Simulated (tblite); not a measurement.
## SnH2ClO2F (charge +1): energy and gradient calculation

System: SnH2ClO2F, charge +1, multiplicity 2.
Method: GFN1-xTB, U-SCC (tblite 0.8.0).

The geometry is that of the parent species in another charge or spin state. The geometry comes from this level: PBE0-D4/def2-TZVP.

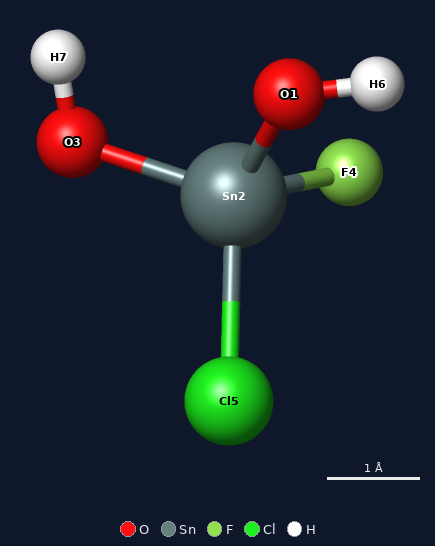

The structure as given in the input (ball-and-stick view, seen at a tilt; atoms are numbered from 1 in the order of the input). Sticks mark near contacts. Bond lengths as drawn: Cl–Sn 2.28 Å, F–Sn 1.90 Å, H–O 0.96 Å and O–Sn 1.93 Å.

Input file (run.py):
```python
import json
import numpy as np
from tblite.interface import Calculator
from tblite.interface import symbols_to_numbers

symbols = list(map(str, np.loadtxt("geom.xyz", skiprows=2, usecols=0, dtype=str, ndmin=1)))
numbers = np.array(symbols_to_numbers(symbols))
positions = np.loadtxt("geom.xyz", skiprows=2, usecols=(1, 2, 3), ndmin=2) / 0.529177210903

tb = Calculator("GFN1-xTB", numbers, positions, charge=1, uhf=1)
tb.set("accuracy", 0.1)
tb.add("spin-polarization", 1.0)
res = tb.singlepoint()

print(f"E(total): {res.get('energy') * 627.5095:.8f} kcal/mol")
eps = np.atleast_2d(res.get("orbital-energies")) * 27.211386
occ = np.atleast_2d(res.get("orbital-occupations"))
filled = occ.sum(axis=0) if eps.shape[0] == 1 else occ[0]
homo = np.nonzero(filled > 0.5)[0].max()
print(f"HOMO {eps[0, homo]:.4f} eV")
if homo + 1 < eps.shape[1]:
    print(f"LUMO {eps[0, homo + 1]:.4f} eV, gap {eps[0, homo + 1] - eps[0, homo]:.4f} eV")
mu = res.get("dipole") * 2.541746
print(f"|mu|: {np.linalg.norm(mu):.4f} D, components " + " ".join(f"{c:.4f}" for c in mu))
q = res.get("charges")
g = res.get("gradient")
print("atom     charge      dE/dx        dE/dy        dE/dz   (Eh/bohr)")
for i, s in enumerate(symbols):
    print(f"{s:<2}{i + 1:<3} {q[i]:9.4f} {g[i, 0]:12.7f} {g[i, 1]:12.7f} {g[i, 2]:12.7f}")
print(f"gradient norm {np.linalg.norm(g):.6f} Eh/bohr")
out = {k: np.asarray(res.get(k)).tolist() for k in ("energy", "gradient", "charges", "dipole", "orbital-energies", "orbital-occupations")}
out.update(symbols=symbols, positions=(positions * 0.529177210903).tolist())
json.dump(out, open("results.json", "w"))
```

File geom.xyz:
```
7

O     -1.202700     0.265400     1.070600
Sn     0.105700     0.137100    -0.348100
O      1.749700    -0.555400     0.380100
F     -0.622700    -1.059600    -1.637000
Cl     0.535300     2.091100    -1.441600
H     -2.105300     0.140800     0.762000
H      1.601300    -1.087200     1.168300
```

Command:
```bash
python run.py
```

What the program printed:
```
------------------------------------------------------------
  cycle        total energy    energy error   density error
------------------------------------------------------------
      1     -20.88667297064  -2.0935932E+01   6.0529994E-01
      2     -21.43610821498  -5.4943524E-01   3.4056181E-01
      3     -21.67832846844  -2.4222025E-01   2.2718855E-01
      4     -21.76422337875  -8.5894910E-02   1.1006752E-01
      5     -21.63128496508   1.3293841E-01   2.0679453E-01
      6     -21.75827287407  -1.2698791E-01   7.7542573E-02
      7     -21.76285807392  -4.5851998E-03   7.4077110E-02
      8     -21.76715376934  -4.2956954E-03   6.0629085E-02
      9     -21.76918240651  -2.0286372E-03   5.1675932E-02
     10     -21.77147284449  -2.2904380E-03   4.0798800E-02
     11     -21.77386841051  -2.3955660E-03   2.6456530E-02
     12     -21.77447848131  -6.1007080E-04   2.1971091E-02
     13     -21.77591198959  -1.4335083E-03   1.9553228E-03
     14     -21.77589402860   1.7960987E-05   3.2659574E-03
     15     -21.77587861545   1.5413146E-05   4.3066435E-03
     16     -21.77592229702  -4.3681562E-05   1.1633520E-03
     17     -21.77592623252  -3.9355042E-06   6.2520834E-05
     18     -21.77592621835   1.4173622E-08   9.1332014E-05
     19     -21.77592623890  -2.0557497E-08   3.6790870E-05
     20     -21.77592624146  -2.5551508E-09   2.6823438E-05
     21     -21.77592624348  -2.0239703E-09   4.0976828E-06
     22     -21.77592624351  -2.7338132E-11   2.6685527E-06
     23     -21.77592624353  -1.8459900E-11   6.2337670E-07
------------------------------------------------------------

 total:                                   0.024 sec
E(total): -13664.60058911 kcal/mol
HOMO -19.9277 eV
LUMO -15.9804 eV, gap 3.9473 eV
|mu|: 6.5371 D, components -0.4450 5.7934 -2.9954
atom     charge      dE/dx        dE/dy        dE/dz   (Eh/bohr)
O 1     -0.4639   -0.0033354   -0.0017816    0.0128183
Sn2      0.7441    0.0011371    0.0279331   -0.0193836
O 3     -0.4561    0.0124959   -0.0060687    0.0037761
F 4     -0.1900   -0.0024445   -0.0052330   -0.0015432
Cl5      0.5444   -0.0046153   -0.0157602    0.0092531
H 6      0.4059    0.0003008    0.0004310   -0.0054920
H 7      0.4157   -0.0035386    0.0004793    0.0005713
gradient norm 0.044471 Eh/bohr
```

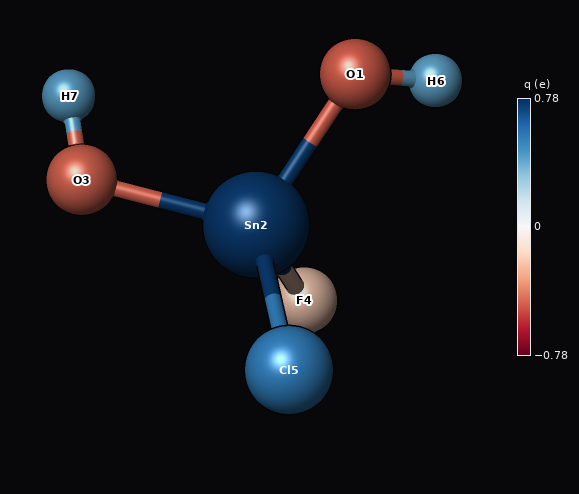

Mulliken charges, as the colour of each atom (ball-and-stick view, seen at a tilt; atoms are numbered from 1 in the order of the input). By element: O −0.46, Sn +0.74, F −0.19, Cl +0.54 and H +0.41 to +0.42 e.

Summary:

- outcome: converged
- total energy: −21.775926 hartree
- basis functions: 34
- largest force: 1.749 eV/Å
- hardware: 1 thread of Intel Xeon @ 2.70GHz, 189 GiB of memory available, shared host
- peak memory: 0.067 GiB

Run time: the tblite run behind this (7 atoms in its input) needed 0.27 s of wall time on one thread of Intel Xeon at 2.7 GHz. The machine was shared with other jobs.
